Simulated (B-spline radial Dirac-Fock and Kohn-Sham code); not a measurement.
Atomic Lr. Computed with a radial B-spline solver: a Dirac–Hartree–Slater potential; 1 + βP₂(cos θ) + (δ + γ cos²θ) sin θ cos φ with E1 and E1–E2 terms. Open shells are averaged over j.

Predict the main features of the following plot. Angular distribution of photoelectrons from O4 (5d3/2) in the plane of the polarisation E (up) and the photon direction k (right), relative to an isotropic one.

At 300 eV, β = 1.102, γ = −0.480 and δ = 0.108. At 977 eV, β = 0.298, γ = 0.220 and δ = 0.062. At 977 eV the emission 45° forward of E is 1.3 times that 45° backward, and the lobe peaks 15° from E towards k.

The result:

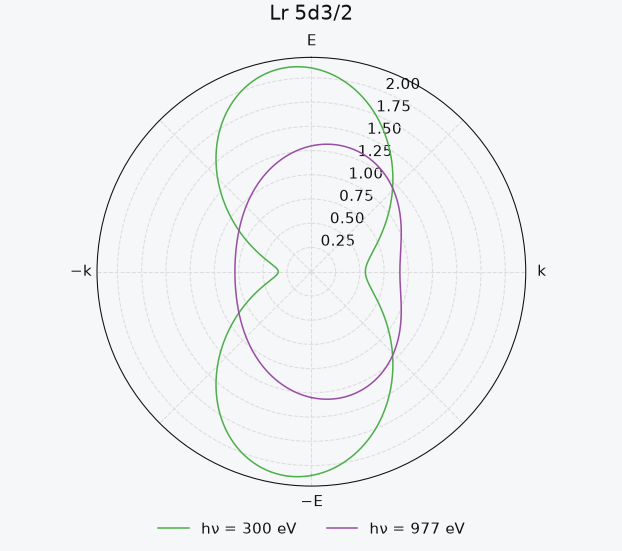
